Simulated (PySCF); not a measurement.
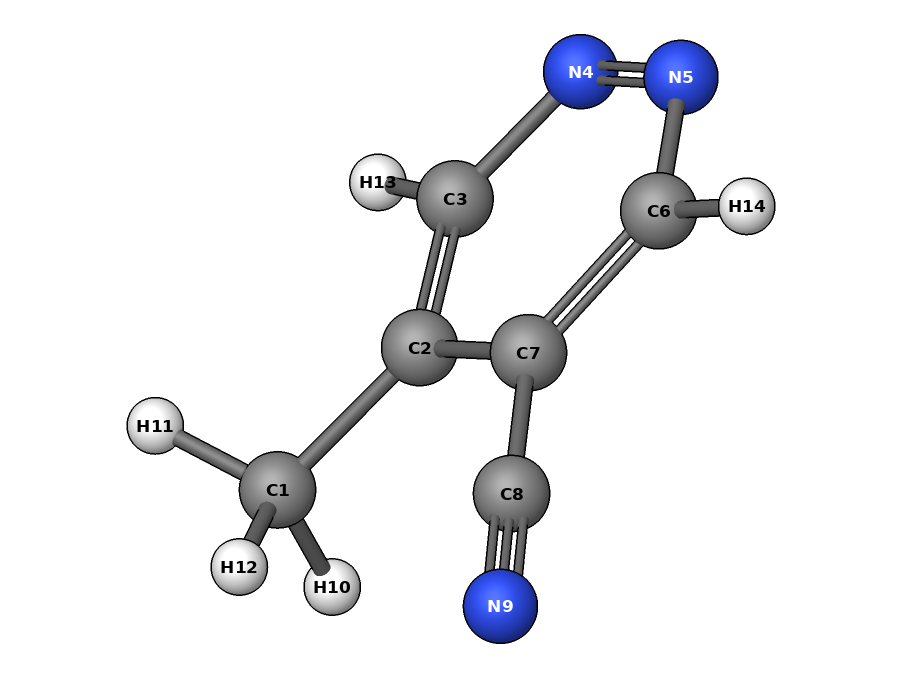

The questions are on ESP-fitted charges. Computed geometry: GFN2-xTB optimisation. No frequency run is at hand to confirm it as a minimum. Properties computed with PBE0/pcSseg-1, gas phase (PySCF 2.14.0).

Give the ESP-fitted charges atom by atom.

```tsv
atom	value (e)
C1	−0.64
C2	0.23
C3	0.27
N4	−0.30
N5	−0.35
C6	0.43
C7	−0.26
C8	0.37
N9	−0.42
H10	0.20
H11	0.18
H12	0.22
H13	0.04
H14	0.03
```

The PBE0/pcSseg-1 NMR shielding run behind this (14 atoms in its input) needed 41 s of wall time on one thread (processor not recorded).
